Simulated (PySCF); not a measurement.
**C₄H₁₀Si: core binding energies at several levels of theory**

How much do the core binding energies of C₄H₁₀Si (`CC1C[SiH2]C1`) depend on the level of theory, and what does each level cost?

Programs: PySCF 2.14.0, with density-fitted response routines of our own. Each step states its level of theory. These are calculated values for one molecule in the gas phase, unless marked as measured. Atoms count from 0, in the outputs and in this text.

## (1) The starting structure

15 atoms, charge 0, multiplicity 1; geometry from: GFN2-xTB. The atoms were then displaced at random by about 0.01 Å, so the start is not that level's minimum.

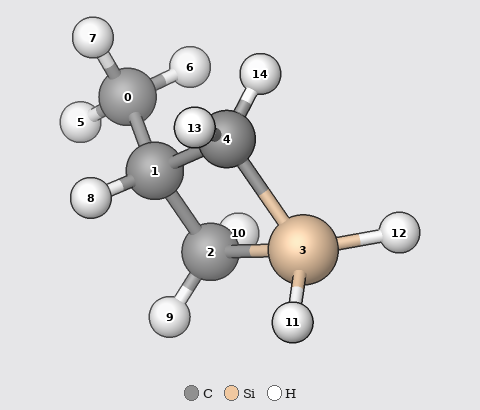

The starting geometry (carbon grey, silicon light orange, hydrogen white), atoms numbered.

## (2) Geometry optimisation at PBE0-D3(BJ)/def2-SVP

The job: settings as JSON, then the geometry in Å.

```
{"job": {"xc": "PBE0", "basis": "def2-SVP", "d3": "d3bj", "grid": 1, "shake": 0.01, "kind": "geom"}, "charge": 0, "multiplicity": 1}
C     -1.783100    -0.247230    -0.306860
C     -0.487580    -0.207500     0.434620
C      0.601180    -1.074630    -0.218090
Si     1.923900     0.346200    -0.048620
C      0.231630     1.160660     0.417760
H     -2.229180    -1.220850    -0.318820
H     -1.650560     0.094250    -1.342340
H     -2.504960     0.455040     0.154230
H     -0.655300    -0.519980     1.486220
H      0.807360    -2.009200     0.324100
H      0.365350    -1.327350    -1.230710
H      2.861870     0.203300     1.052720
H      2.523550     0.811700    -1.277290
H      0.154840     1.706150     1.379600
H     -0.174350     1.812050    -0.341120
```

Started as:

```bash
$ OMP_NUM_THREADS=1 python probes_run.py task.json out
```

This one command runs all jobs of the session in turn.

Output:

```text
step   0  E = -447.39864572  max force = 0.050614
step   1  E = -447.40683534  max force = 0.005824
step   2  E = -447.40711365  max force = 0.001178
step   3  E = -447.40722773  max force = 0.001755
step   4  E = -447.40741036  max force = 0.004416
step   5  E = -447.40773587  max force = 0.007092
step   6  E = -447.40801305  max force = 0.006551
step   7  E = -447.40829767  max force = 0.002594
step   8  E = -447.40840419  max force = 0.000833
step   9  E = -447.40841590  max force = 0.000575
step  10  E = -447.40841994  max force = 0.000191
optimisation converged
```

It took 57 s on 1 thread of Arm Neoverse V1, shared host; peak memory 0.5 GiB.

Along the way:

```csv
step,energy from step 0 (eV),largest force component (eV/Å)
0,0.0000,2.6027
1,-0.2229,0.2995
2,-0.2304,0.0606
3,-0.2335,0.0902
4,-0.2385,0.2271
5,-0.2474,0.3647
6,-0.2549,0.3369
7,-0.2626,0.1334
8,-0.2655,0.0428
9,-0.2659,0.0296
10,-0.2660,0.0098
```

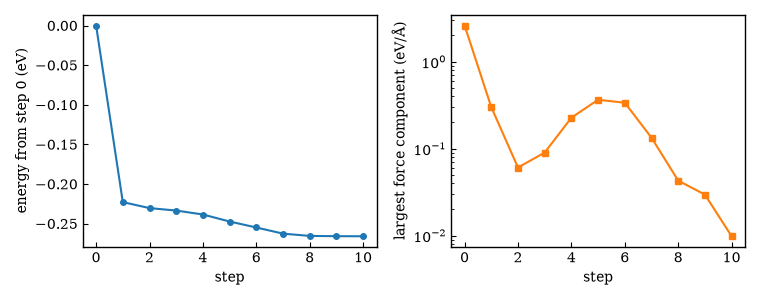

Energy and largest force along the relaxation.

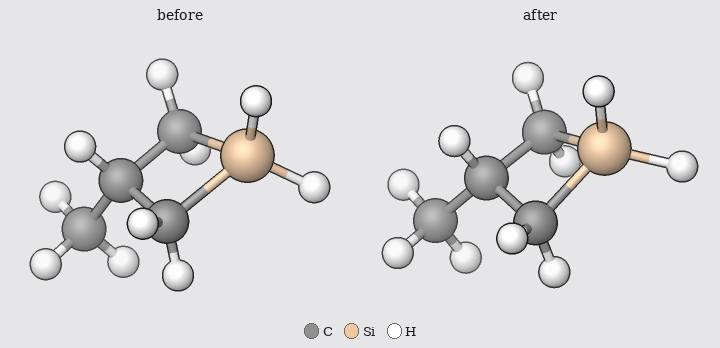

Before and after, at one scale.

Close pairs (by a distance rule), those that changed most:

```csv
bond,before (Å),after (Å),change (Å)
C2–Si3,1.949,1.894,-0.055
Si3–H12,1.444,1.497,+0.052
Si3–H11,1.454,1.496,+0.043
Si3–C4,1.935,1.894,-0.041
C2–H10,1.070,1.104,+0.034
C0–H5,1.071,1.102,+0.031
C4–H14,1.079,1.104,+0.024
C0–C1,1.493,1.518,+0.024
```

The end geometry stands in the next job.

```csv
at the end point,value
point group (found at 0.08 Å tolerance),Cs
"rotational constants (GHz, main isotopes)","8.291, 2.803, 2.325"
dipole moment (D),0.56
```

## (3) Core-electron binding energies: SCAN, X2C

The job: settings as JSON, then the geometry in Å.

```
{"job": {"kind": "xps"}, "charge": 0, "multiplicity": 1}
C     -1.822190    -0.517752     0.051618
C     -0.393345    -0.379958     0.544191
C      0.679065    -1.206898    -0.221872
Si     1.901068     0.176250     0.202292
C      0.233494     1.041165     0.443415
H     -2.171544    -1.560237     0.122559
H     -1.899502    -0.208739    -1.003980
H     -2.511028     0.111929     0.637197
H     -0.355035    -0.685652     1.605635
H      0.821657    -2.247342     0.102345
H      0.462235    -1.205863    -1.304305
H      2.648657    -0.051588     1.478170
H      2.862432     0.671043    -0.832572
H      0.036691     1.724603     1.281392
H     -0.083509     1.535128    -0.491425
```

Method: delta-SCF UKS SCAN, pcX-2 on the ionised atom, pcseg-1 elsewhere, spin-free X2C.

Output:

```text
ground state, core basis on atom 0 (C), 155 functions
  cycle   1  E = -448.32160143  |g| = 5.66e-01
  cycle   2  E = -448.19265380  |g| = 8.61e-01
  cycle   3  E = -448.40902653  |g| = 8.14e-02
  cycle   4  E = -448.41071310  |g| = 3.45e-02
  cycle   5  E = -448.41098852  |g| = 7.87e-03
  cycle   6  E = -448.41100745  |g| = 1.48e-03
  cycle   7  E = -448.41100706  |g| = 5.51e-04
  cycle   8  E = -448.41100881  |g| = 9.92e-05
  E(ground) = -448.45059950 Eh
hole in C 1s of atom 0
  cycle   1  E = -437.17770451  |g| = 1.50e+00
  cycle   2  E = -436.53960180  |g| = 1.79e+00
  cycle   3  E = -437.69558596  |g| = 3.26e-01
  cycle   4  E = -437.73277123  |g| = 1.22e-01
  cycle   5  E = -437.73948604  |g| = 4.15e-02
  cycle   6  E = -437.74023445  |g| = 6.93e-03
  cycle   7  E = -437.74026093  |g| = 3.88e-03
  cycle   8  E = -437.74027023  |g| = 1.07e-03
  cycle   9  E = -437.74027022  |g| = 8.49e-04
  cycle  10  E = -437.74027012  |g| = 2.83e-04
  E(ion) = -437.77878619 Eh   <S^2> = 0.7680   hole on atom = 1.000   binding energy = 290.395 eV
ground state, core basis on atom 1 (C), 155 functions
  cycle   1  E = -448.41357032  |g| = 5.95e-02
  cycle   2  E = -448.41352671  |g| = 2.46e-02
  cycle   3  E = -448.41357350  |g| = 2.00e-02
  cycle   4  E = -448.41368208  |g| = 2.31e-03
  cycle   5  E = -448.41368579  |g| = 5.72e-04
  cycle   6  E = -448.41368394  |g| = 9.04e-05
  E(ground) = -448.45327843 Eh
hole in C 1s of atom 1
  cycle   1  E = -437.15535107  |g| = 1.52e+00
  cycle   2  E = -436.16563307  |g| = 2.05e+00
  cycle   3  E = -437.67981504  |g| = 3.61e-01
  cycle   4  E = -437.73217000  |g| = 8.36e-02
  cycle   5  E = -437.73477756  |g| = 1.57e-02
  cycle   6  E = -437.73487460  |g| = 1.04e-02
  cycle   7  E = -437.73493951  |g| = 3.10e-03
  cycle   8  E = -437.73494829  |g| = 1.49e-03
  cycle   9  E = -437.73495147  |g| = 9.65e-04
  cycle  10  E = -437.73495228  |g| = 2.12e-04
  E(ion) = -437.77353201 Eh   <S^2> = 0.7732   hole on atom = 1.000   binding energy = 290.611 eV
ground state, core basis on atom 2 (C), 155 functions
  cycle   1  E = -448.41302945  |g| = 5.80e-02
  cycle   2  E = -448.41296977  |g| = 2.32e-02
  cycle   3  E = -448.41297439  |g| = 2.27e-02
  cycle   4  E = -448.41310514  |g| = 2.05e-03
  cycle   5  E = -448.41310646  |g| = 2.91e-04
  E(ground) = -448.45289278 Eh
hole in C 1s of atom 2
  cycle   1  E = -437.18378707  |g| = 1.51e+00
  cycle   2  E = -436.40285825  |g| = 1.89e+00
  cycle   3  E = -437.71778478  |g| = 3.35e-01
  cycle   4  E = -437.76119574  |g| = 9.82e-02
  cycle   5  E = -437.76495465  |g| = 4.16e-02
  cycle   6  E = -437.76580078  |g| = 8.46e-03
  cycle   7  E = -437.76583603  |g| = 4.98e-03
  cycle   8  E = -437.76584983  |g| = 1.46e-03
  cycle   9  E = -437.76585062  |g| = 7.31e-04
  cycle  10  E = -437.76585264  |g| = 2.49e-04
  E(ion) = -437.80432862 Eh   <S^2> = 0.7700   hole on atom = 1.000   binding energy = 289.762 eV
ground state, core basis on atom 3 (Si), 166 functions
  cycle   1  E = -448.50706715  |g| = 2.86e-01
  cycle   2  E = -448.50710588  |g| = 3.57e-02
  cycle   3  E = -448.50702291  |g| = 3.21e-02
  cycle   4  E = -448.50723044  |g| = 9.10e-03
  cycle   5  E = -448.50725009  |g| = 1.00e-03
  cycle   6  E = -448.50725163  |g| = 1.87e-04
  E(ground) = -448.50617349 Eh
hole in Si 1s of atom 3
  cycle   1  E = -379.59283276  |g| = 4.35e+00
  cycle   2  E = -379.65583429  |g| = 2.16e+00
  cycle   3  E = -380.27414396  |g| = 7.78e-01
  cycle   4  E = -380.60838328  |g| = 2.89e-01
  cycle   5  E = -380.65204780  |g| = 1.07e-01
  cycle   6  E = -380.65780995  |g| = 3.57e-02
  cycle   7  E = -380.65840628  |g| = 1.10e-02
  cycle   8  E = -380.65846018  |g| = 3.91e-03
  cycle   9  E = -380.65846793  |g| = 6.83e-04
  cycle  10  E = -380.65846831  |g| = 2.90e-04
  E(ion) = -380.66508089 Eh   <S^2> = 0.7526   hole on atom = 1.000   binding energy = 1846.050 eV
hole in Si 2p of atom 3
  cycle   1  E = -444.25242657  |g| = 1.24e+00
  cycle   2  E = -444.08699225  |g| = 1.13e+00
  cycle   3  E = -444.53384464  |g| = 2.71e-01
  cycle   4  E = -444.57537421  |g| = 1.07e-01
  cycle   5  E = -444.58078076  |g| = 4.83e-02
  cycle   6  E = -444.58204189  |g| = 8.31e-03
  cycle   7  E = -444.58206969  |g| = 3.92e-03
  cycle   8  E = -444.58207700  |g| = 6.50e-04
  cycle   9  E = -444.58207719  |g| = 2.24e-04
  E(ion) = -444.59222358 Eh   <S^2> = 0.7520   hole on atom = 1.003   binding energy = 106.504 eV
  2p3/2 = 106.294 eV   2p1/2 = 106.917 eV
```

Run time: 34 s. Hardware: 1 thread of Arm Neoverse V1, shared host; peak memory 0.62 GiB.

Binding energies by hole, beside the orbital energy of the ground state; the difference holds orbital relaxation and, for a density functional, its self-interaction error:

```csv
hole,stands for,environment,ΔSCF (eV; 2p as the shell's mean),−ε (eV),⟨S²⟩
C1s on C0,C0,methyl carbon,290.39,273.3,0.768
C1s on C1,C1,sp3 CH in a ring,290.61,274.0,0.773
C1s on C2,"C2, C4",sp3 CH2 bonded to Si,289.76,273.2,0.770
Si1s on Si3,Si3,"silicon bonded to 2 C, 2 H, in a 4-membered ring",1846.05,1793.1,0.753
Si2p on Si3,Si3,"silicon bonded to 2 C, 2 H, in a 4-membered ring",106.50,95.9,0.752
```

Each hole run stands for the others of its class of like atoms.

With the spin-orbit splitting: Si3 2p3/2 106.29, 2p1/2 106.92 eV. The table gives each 2p level as the mean over the whole 2p shell (two parts 2p3/2, one part 2p1/2), which differs a little from the single hole in the log.

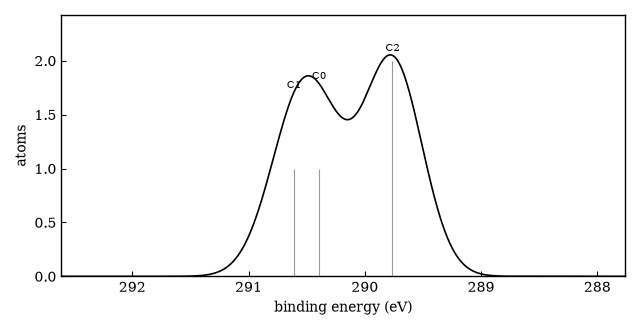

The C1s photoelectron lines, weighted by the number of atoms. Lines are broadened to a width of 0.60 eV (Gaussian).

## (4) Core holes by ΔSCF: B3LYP, X2C

The job, as its differences from that of step 3:

```diff
@@ -1,2 +1,2 @@
-{"job": {"kind": "xps"}, "charge": 0, "multiplicity": 1}
+{"job": {"kind": "xps", "xc": "B3LYP"}, "charge": 0, "multiplicity": 1}
 C     -1.822190    -0.517752     0.051618
```

Level: delta-SCF UKS B3LYP, pcX-2 on the ionised atom, pcseg-1 elsewhere, spin-free X2C.

Output:

```text
ground state, core basis on atom 0 (C), 155 functions
  cycle   1  E = -448.46966618  |g| = 4.65e-01
  cycle   2  E = -448.41598462  |g| = 6.36e-01
  cycle   3  E = -448.52852636  |g| = 5.31e-02
  cycle   4  E = -448.52913776  |g| = 2.64e-02
  cycle   5  E = -448.52929879  |g| = 3.78e-03
  cycle   6  E = -448.52930192  |g| = 6.67e-04
  cycle   7  E = -448.52930124  |g| = 1.26e-04
  E(ground) = -448.52896811 Eh
hole in C 1s of atom 0
  cycle   1  E = -437.29906490  |g| = 1.51e+00
  cycle   2  E = -436.81046467  |g| = 1.71e+00
  cycle   3  E = -437.82402871  |g| = 2.65e-01
  cycle   4  E = -437.84994731  |g| = 8.41e-02
  cycle   5  E = -437.85321829  |g| = 2.42e-02
  cycle   6  E = -437.85349904  |g| = 3.79e-03
  cycle   7  E = -437.85350876  |g| = 1.60e-03
  cycle   8  E = -437.85351126  |g| = 7.71e-04
  cycle   9  E = -437.85351133  |g| = 3.87e-04
  E(ion) = -437.85318238 Eh   <S^2> = 0.7599   hole on atom = 1.000   binding energy = 290.503 eV
ground state, core basis on atom 1 (C), 155 functions
  cycle   1  E = -448.53084804  |g| = 4.34e-02
  cycle   2  E = -448.53078869  |g| = 2.30e-02
  cycle   3  E = -448.53084191  |g| = 1.74e-02
  cycle   4  E = -448.53091915  |g| = 1.21e-03
  cycle   5  E = -448.53091736  |g| = 2.52e-04
  E(ground) = -448.53064430 Eh
hole in C 1s of atom 1
  cycle   1  E = -437.27778401  |g| = 1.53e+00
  cycle   2  E = -436.48646967  |g| = 1.95e+00
  cycle   3  E = -437.81308212  |g| = 2.91e-01
  cycle   4  E = -437.84726515  |g| = 5.87e-02
  cycle   5  E = -437.84864610  |g| = 1.64e-02
  cycle   6  E = -437.84878979  |g| = 4.01e-03
  cycle   7  E = -437.84880140  |g| = 1.34e-03
  cycle   8  E = -437.84880237  |g| = 8.05e-04
  cycle   9  E = -437.84880322  |g| = 2.21e-04
  E(ion) = -437.84853972 Eh   <S^2> = 0.7613   hole on atom = 1.000   binding energy = 290.675 eV
ground state, core basis on atom 2 (C), 155 functions
  cycle   1  E = -448.53080613  |g| = 4.29e-02
  cycle   2  E = -448.53076950  |g| = 1.97e-02
  cycle   3  E = -448.53079936  |g| = 1.60e-02
  cycle   4  E = -448.53086168  |g| = 7.33e-04
  cycle   5  E = -448.53086243  |g| = 1.99e-04
  E(ground) = -448.53050560 Eh
hole in C 1s of atom 2
  cycle   1  E = -437.30656562  |g| = 1.52e+00
  cycle   2  E = -436.68020549  |g| = 1.82e+00
  cycle   3  E = -437.84930966  |g| = 2.69e-01
  cycle   4  E = -437.87787966  |g| = 6.80e-02
  cycle   5  E = -437.87982058  |g| = 2.61e-02
  cycle   6  E = -437.88017270  |g| = 3.71e-03
  cycle   7  E = -437.88018110  |g| = 2.05e-03
  cycle   8  E = -437.88018336  |g| = 7.63e-04
  cycle   9  E = -437.88018355  |g| = 2.30e-04
  E(ion) = -437.87978621 Eh   <S^2> = 0.7607   hole on atom = 1.000   binding energy = 289.821 eV
ground state, core basis on atom 3 (Si), 166 functions
  cycle   1  E = -448.59811011  |g| = 1.64e-01
  cycle   2  E = -448.59820235  |g| = 3.62e-02
  cycle   3  E = -448.59824783  |g| = 2.16e-02
  cycle   4  E = -448.59832243  |g| = 5.58e-03
  cycle   5  E = -448.59832992  |g| = 7.28e-04
  cycle   6  E = -448.59833009  |g| = 7.49e-05
  E(ground) = -448.59816425 Eh
hole in Si 1s of atom 3
  cycle   1  E = -379.72263189  |g| = 4.39e+00
  cycle   2  E = -380.00861960  |g| = 2.04e+00
  cycle   3  E = -380.58582309  |g| = 6.29e-01
  cycle   4  E = -380.77236004  |g| = 2.38e-01
  cycle   5  E = -380.80276789  |g| = 7.38e-02
  cycle   6  E = -380.80568632  |g| = 1.38e-02
  cycle   7  E = -380.80576850  |g| = 4.80e-03
  cycle   8  E = -380.80577929  |g| = 6.66e-04
  cycle   9  E = -380.80577953  |g| = 1.56e-04
  E(ion) = -380.80559672 Eh   <S^2> = 0.7519   hole on atom = 1.000   binding energy = 1844.730 eV
hole in Si 2p of atom 3
  cycle   1  E = -444.35164566  |g| = 1.23e+00
  cycle   2  E = -444.32406462  |g| = 1.02e+00
  cycle   3  E = -444.66285411  |g| = 1.85e-01
  cycle   4  E = -444.68109077  |g| = 7.74e-02
  cycle   5  E = -444.68395692  |g| = 3.00e-02
  cycle   6  E = -444.68444257  |g| = 3.98e-03
  cycle   7  E = -444.68445010  |g| = 1.08e-03
  cycle   8  E = -444.68445021  |g| = 3.20e-04
  E(ion) = -444.68424863 Eh   <S^2> = 0.7522   hole on atom = 1.002   binding energy = 106.503 eV
  2p3/2 = 106.304 eV   2p1/2 = 106.923 eV
```

It took 35 s on 1 thread of Arm Neoverse V1, shared host; peak memory 0.65 GiB.

Binding energies by hole, beside the orbital energy of the ground state; the difference holds orbital relaxation and, for a density functional, its self-interaction error:

```csv
hole,stands for,environment,ΔSCF (eV; 2p as the shell's mean),−ε (eV),⟨S²⟩
C1s on C0,C0,methyl carbon,290.50,276.7,0.760
C1s on C1,C1,sp3 CH in a ring,290.67,277.3,0.761
C1s on C2,"C2, C4",sp3 CH2 bonded to Si,289.82,276.5,0.761
Si1s on Si3,Si3,"silicon bonded to 2 C, 2 H, in a 4-membered ring",1844.73,1802.6,0.752
Si2p on Si3,Si3,"silicon bonded to 2 C, 2 H, in a 4-membered ring",106.51,98.5,0.752
```

Each hole run stands for the others of its class of like atoms.

With the spin-orbit splitting: Si3 2p3/2 106.30, 2p1/2 106.92 eV. The table gives each 2p level as the mean over the whole 2p shell (two parts 2p3/2, one part 2p1/2), which differs a little from the single hole in the log.

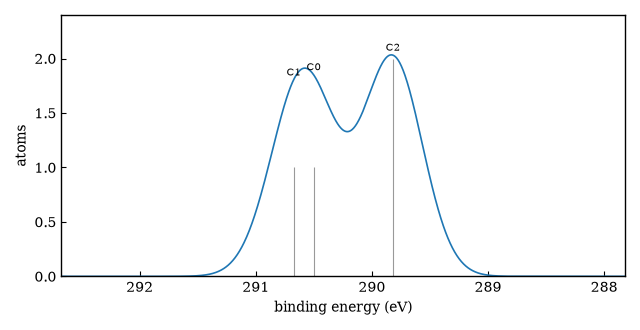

The C1s photoelectron lines, weighted by the number of atoms. Lines are broadened to a width of 0.60 eV (Gaussian).

## (5) Core holes by ΔSCF: PBE0, X2C

The job, as its differences from that of step 4:

```diff
@@ -1,2 +1,2 @@
-{"job": {"kind": "xps", "xc": "B3LYP"}, "charge": 0, "multiplicity": 1}
+{"job": {"kind": "xps", "xc": "PBE0"}, "charge": 0, "multiplicity": 1}
 C     -1.822190    -0.517752     0.051618
```

Level: delta-SCF UKS PBE0, pcX-2 on the ionised atom, pcseg-1 elsewhere, spin-free X2C.

Output:

```text
ground state, core basis on atom 0 (C), 155 functions
  cycle   1  E = -448.13844452  |g| = 3.96e-01
  cycle   2  E = -448.11424625  |g| = 4.94e-01
  cycle   3  E = -448.18152935  |g| = 4.14e-02
  cycle   4  E = -448.18187710  |g| = 2.17e-02
  cycle   5  E = -448.18198609  |g| = 2.60e-03
  cycle   6  E = -448.18198937  |g| = 5.63e-04
  cycle   7  E = -448.18198892  |g| = 1.16e-04
  E(ground) = -448.18181736 Eh
hole in C 1s of atom 0
  cycle   1  E = -436.97351569  |g| = 1.51e+00
  cycle   2  E = -436.62281140  |g| = 1.59e+00
  cycle   3  E = -437.50026455  |g| = 2.52e-01
  cycle   4  E = -437.52450762  |g| = 7.20e-02
  cycle   5  E = -437.52691817  |g| = 2.03e-02
  cycle   6  E = -437.52712211  |g| = 3.51e-03
  cycle   7  E = -437.52713199  |g| = 1.60e-03
  cycle   8  E = -437.52713490  |g| = 6.57e-04
  cycle   9  E = -437.52713480  |g| = 3.77e-04
  E(ion) = -437.52695731 Eh   <S^2> = 0.7630   hole on atom = 1.000   binding energy = 289.934 eV
ground state, core basis on atom 1 (C), 155 functions
  cycle   1  E = -448.18492446  |g| = 5.97e-02
  cycle   2  E = -448.18488719  |g| = 2.21e-02
  cycle   3  E = -448.18490047  |g| = 2.06e-02
  cycle   4  E = -448.18500541  |g| = 1.29e-03
  cycle   5  E = -448.18500635  |g| = 2.11e-04
  E(ground) = -448.18486529 Eh
hole in C 1s of atom 1
  cycle   1  E = -436.95069563  |g| = 1.53e+00
  cycle   2  E = -436.31887291  |g| = 1.82e+00
  cycle   3  E = -437.48573259  |g| = 2.84e-01
  cycle   4  E = -437.51878564  |g| = 5.13e-02
  cycle   5  E = -437.51989250  |g| = 1.28e-02
  cycle   6  E = -437.51998172  |g| = 4.02e-03
  cycle   7  E = -437.51999449  |g| = 1.46e-03
  cycle   8  E = -437.51999750  |g| = 7.55e-04
  cycle   9  E = -437.51999872  |g| = 2.39e-04
  E(ion) = -437.51983961 Eh   <S^2> = 0.7652   hole on atom = 1.000   binding energy = 290.210 eV
ground state, core basis on atom 2 (C), 155 functions
  cycle   1  E = -448.18413602  |g| = 5.94e-02
  cycle   2  E = -448.18410579  |g| = 2.06e-02
  cycle   3  E = -448.18412023  |g| = 1.89e-02
  cycle   4  E = -448.18420683  |g| = 7.14e-04
  cycle   5  E = -448.18420687  |g| = 1.94e-04
  E(ground) = -448.18401691 Eh
hole in C 1s of atom 2
  cycle   1  E = -436.97835578  |g| = 1.52e+00
  cycle   2  E = -436.49493894  |g| = 1.70e+00
  cycle   3  E = -437.52251833  |g| = 2.60e-01
  cycle   4  E = -437.54981073  |g| = 6.03e-02
  cycle   5  E = -437.55137576  |g| = 2.21e-02
  cycle   6  E = -437.55163105  |g| = 3.57e-03
  cycle   7  E = -437.55164115  |g| = 1.99e-03
  cycle   8  E = -437.55164486  |g| = 8.38e-04
  cycle   9  E = -437.55164571  |g| = 2.41e-04
  E(ion) = -437.55139771 Eh   <S^2> = 0.7643   hole on atom = 1.000   binding energy = 289.328 eV
ground state, core basis on atom 3 (Si), 166 functions
  cycle   1  E = -448.25038471  |g| = 2.08e-01
  cycle   2  E = -448.25043166  |g| = 2.87e-02
  cycle   3  E = -448.25042178  |g| = 2.40e-02
  cycle   4  E = -448.25054009  |g| = 4.89e-03
  cycle   5  E = -448.25054585  |g| = 4.76e-04
  E(ground) = -448.25045254 Eh
hole in Si 1s of atom 3
  cycle   1  E = -379.40646276  |g| = 4.39e+00
  cycle   2  E = -379.81657029  |g| = 1.90e+00
  cycle   3  E = -380.32336006  |g| = 5.51e-01
  cycle   4  E = -380.46610280  |g| = 1.98e-01
  cycle   5  E = -380.48759899  |g| = 5.63e-02
  cycle   6  E = -380.48928156  |g| = 1.05e-02
  cycle   7  E = -380.48932994  |g| = 3.47e-03
  cycle   8  E = -380.48933616  |g| = 5.46e-04
  cycle   9  E = -380.48933595  |g| = 1.75e-04
  E(ion) = -380.48920454 Eh   <S^2> = 0.7521   hole on atom = 1.000   binding energy = 1843.877 eV
hole in Si 2p of atom 3
  cycle   1  E = -444.01748187  |g| = 1.23e+00
  cycle   2  E = -444.04602404  |g| = 9.43e-01
  cycle   3  E = -444.33226198  |g| = 1.66e-01
  cycle   4  E = -444.34709793  |g| = 6.39e-02
  cycle   5  E = -444.34905159  |g| = 2.48e-02
  cycle   6  E = -444.34937936  |g| = 3.24e-03
  cycle   7  E = -444.34938443  |g| = 1.01e-03
  cycle   8  E = -444.34938556  |g| = 3.34e-04
  E(ion) = -444.34923552 Eh   <S^2> = 0.7527   hole on atom = 1.002   binding energy = 106.158 eV
  2p3/2 = 105.960 eV   2p1/2 = 106.576 eV
```

Run time: 35 s. Hardware: 1 thread of Arm Neoverse V1, shared host; peak memory 0.65 GiB.

The holes in one table. −ε is the ground-state orbital energy:

```csv
hole,stands for,environment,ΔSCF (eV; 2p as the shell's mean),−ε (eV),⟨S²⟩
C1s on C0,C0,methyl carbon,289.93,278.0,0.763
C1s on C1,C1,sp3 CH in a ring,290.21,278.7,0.765
C1s on C2,"C2, C4",sp3 CH2 bonded to Si,289.33,277.9,0.764
Si1s on Si3,Si3,"silicon bonded to 2 C, 2 H, in a 4-membered ring",1843.88,1806.3,0.752
Si2p on Si3,Si3,"silicon bonded to 2 C, 2 H, in a 4-membered ring",106.17,99.2,0.753
```

Each hole run stands for the others of its class of like atoms.

With the spin-orbit splitting: Si3 2p3/2 105.96, 2p1/2 106.58 eV. The table gives each 2p level as the mean over the whole 2p shell (two parts 2p3/2, one part 2p1/2), which differs a little from the single hole in the log.

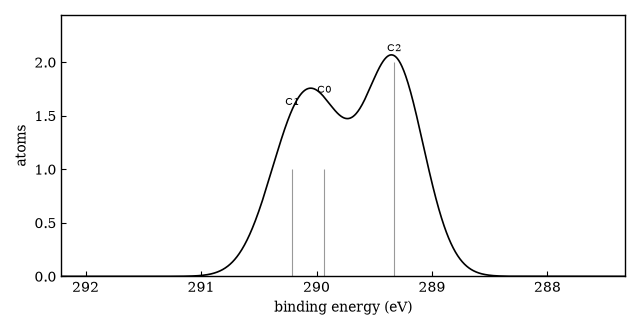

The C1s photoelectron lines, weighted by the number of atoms. Lines are broadened to a width of 0.60 eV (Gaussian).

(Continued in part 2 of 3.)
